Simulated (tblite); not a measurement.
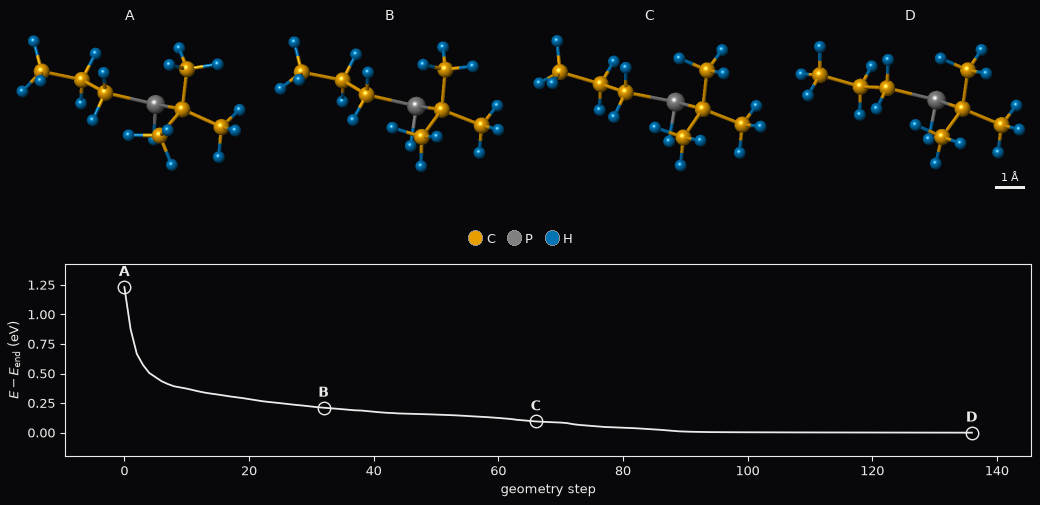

Frames of a relaxation of C7H17P, marked on the history of the run. Style: ball-and-stick. Shown at a tilt.

Method: GFN2-xTB geometry optimisation, gas phase (tblite 0.8.0). 

What happens along the run?

Answer. The atom that moves furthest after the best rigid fit is an H atom (0.94 Å). Largest moves by element: H 0.94 Å, C 0.24 Å, P 0.15 Å. Some distances before and after: C–H 1.130 → 1.090 Å, C–C 1.499 → 1.526 Å, H–P 1.430 → 1.405 Å, C–P 1.868 → 1.893 Å. Among the angles between lasting bonds that change: C–P–H 112.8° → 94.5°, C–P–H 106.2° → 95.0°, P–C–C 111.5° → 105.2°. Groups turn about C–C by about 55°, C–C by about 45°, C–C by about 35°. After 136 geometry steps the energy has fallen by 1.232 eV. From step 0 to 32: an H atom moves most (0.61 Å), energy −1.021 eV. From step 32 to 66: an H atom moves most (0.70 Å), energy −0.115 eV. From step 66 to 136: an H atom moves most (0.53 Å), energy −0.095 eV.

Time and hardware: the GFN2-xTB geometry optimisation behind this (25 atoms in its input) took 1.9 s on one thread of Arm Neoverse N1, with a peak memory of 0.18 GiB. The host was shared, so the time is rough.
